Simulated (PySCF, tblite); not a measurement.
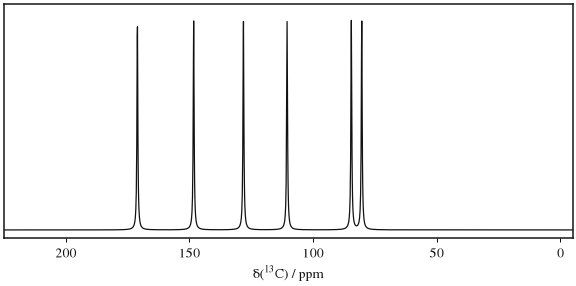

GIAO shifts, PBE0/pcSseg-1 with PySCF 2.14.0, at a GFN2-xTB geometry (a minimum by its frequencies), against TMS for ¹³C computed at the same level. Gas phase, fully decoupled, line heights follow the number of nuclei, widths are arbitrary (no quadrupolar broadening); values of one conformer, averaged over nuclei that symmetry, rotation about single bonds or ring flips exchange, these motions taken as fast; other conformers aren't averaged in.

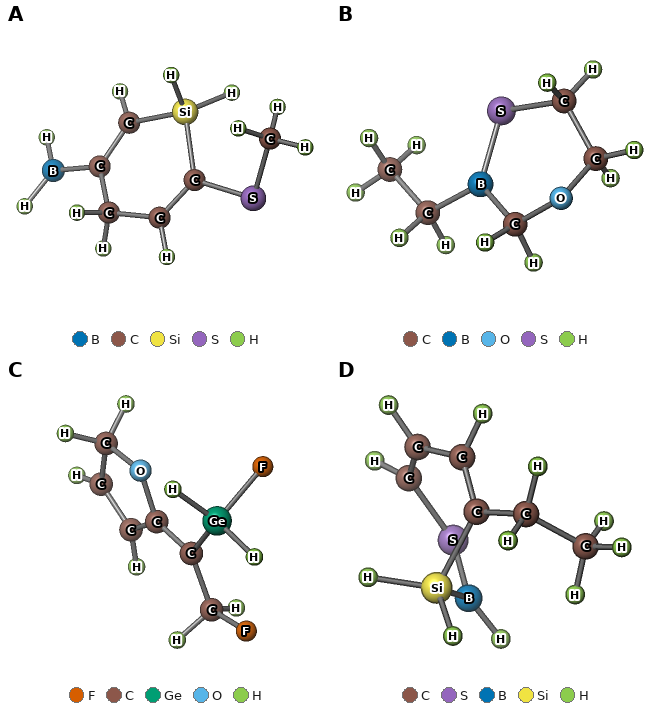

Which structure fits the spectrum? The candidates are drawn in the second picture.

Answer. Structure C, C₆H₈F₂GeO, SMILES FC/[C]([GeH2][F])=C1\C=CCO1, singlet. Its ¹³C signals: 171.0 (1 C), 148.2 (1 C), 128.1 (1 C), 110.4 (1 C), 84.4 (1 C), 80.2 (1 C) ppm.

Note: the tight-binding geometry is rougher than a DFT one and adds to the error; relativity, spin-orbit coupling included, is left out, which matters for Ge nuclei and their neighbours.

Wall times with 18 to 20 atoms in the input: PBE0/pcSseg-1 NMR shielding in PySCF (4 runs), 65 s to 2.2 min each. They ran on one thread of Arm Neoverse N1. The hosts were shared with other jobs, which can slow a run.
